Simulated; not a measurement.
**CH₄B₂ (SMILES BB=C): density, localisation and related maps**

```yaml
atoms:
  - { symbol: C, position_ang: [0.5680, -0.0318, -1.7612] }
  - { symbol: B, position_ang: [-0.5098, -0.1759, -0.8909] }
  - { symbol: B, position_ang: [-1.7495, -0.3418, 0.1102] }
  - { symbol: H, position_ang: [-1.6159, -0.8571, 1.1772] }
  - { symbol: H, position_ang: [-2.8376, 0.0457, -0.1858] }
  - { symbol: H, position_ang: [1.5682, -0.3750, -1.5176] }
  - { symbol: H, position_ang: [0.4755, 0.4326, -2.7376] }
```

Geometry: B3LYP-D4/def2-TZVP.

Theory: isolated molecule in a Gaussian basis; Kohn-Sham density functional theory, functional PBE0.

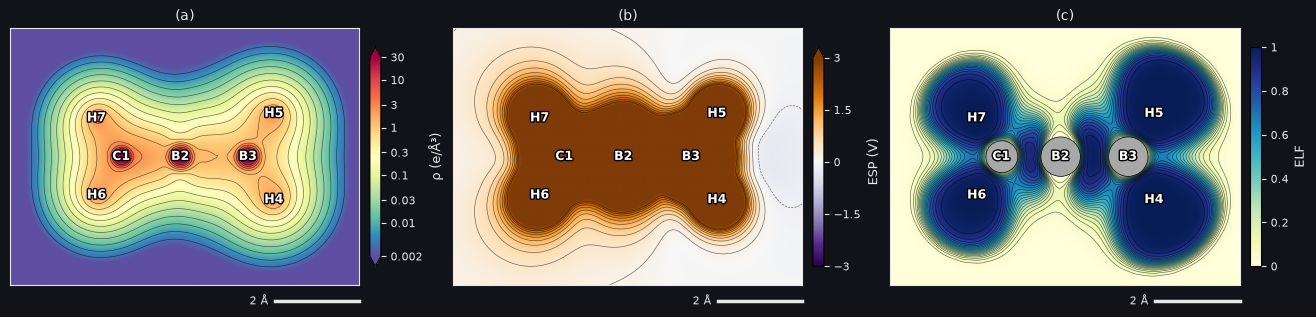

Figure 1. (a) total electron density; (b) molecular electrostatic potential; (c) electron localisation function on the molecular plane. Grey discs cover the atomic cores in the ELF map.

> What do the fields say about this system?

Atoms in the plane: C, B and H.
C–B (1.39 Å): ρ is about 1.9 e/Å³ halfway; the ELF peaks at about 0.95 between the atoms (a covalent bond).
B–B (1.60 Å): ρ at the midpoint is about 1.2 e/Å³; the ELF peaks at about 1 between the atoms (localised, covalent bonding).
C–H (1.09 Å): ρ at the midpoint is about 2 e/Å³; the ELF climbs to about 1 towards the hydrogen, as it does in any bond to H: an ordinary covalent bond to hydrogen.
B–H (1.19 Å): the density is about 1.3 e/Å³ at the midpoint; the ELF climbs to about 1 towards the hydrogen: an ordinary covalent bond to hydrogen.
In this plane, outside the dense part of the molecule, the potential is most negative (−0.3 V) near H4 and H5.

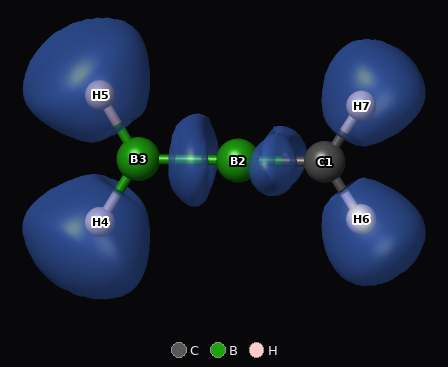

Figure 2. Isosurface of the electron localisation function at 0.85 (blue), seen across its widest extent. Core shells and regions of very low density are left out.

> What do the ELF domains correspond to?

The surface consists of one region between bonded B–B atoms (shared pairs), one region between bonded B–C atoms (shared pairs) and four regions around hydrogen nuclei.

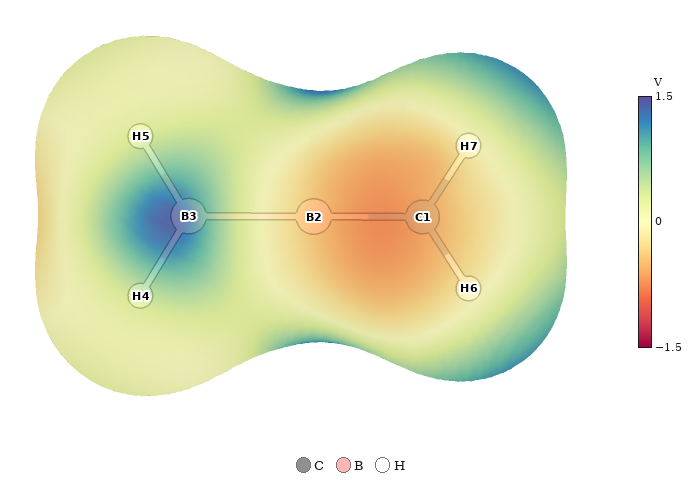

Figure 3. The molecular electrostatic potential painted on the density surface at 0.002 e/bohr³, seen across its widest extent; red is negative and blue positive.

> Which sites attract a positive test charge, and which a negative one?

A positive charge is drawn to the negative regions and a negative charge to the positive ones. The most negative region (about −0.7 V) lies over C1, the most positive (about +1.3 V) over B2 and B3.

Cost: the run behind this (7 atoms in its input) took 1.4 s on 2 threads of Arm Neoverse V2. Command: `dft run input.yaml --threads 2 --pin off --max-ram 4350MiB --events-out events.jsonl --progress --plain --runs-dir runs`. The host was shared, so the time is rough. The program was a development build.
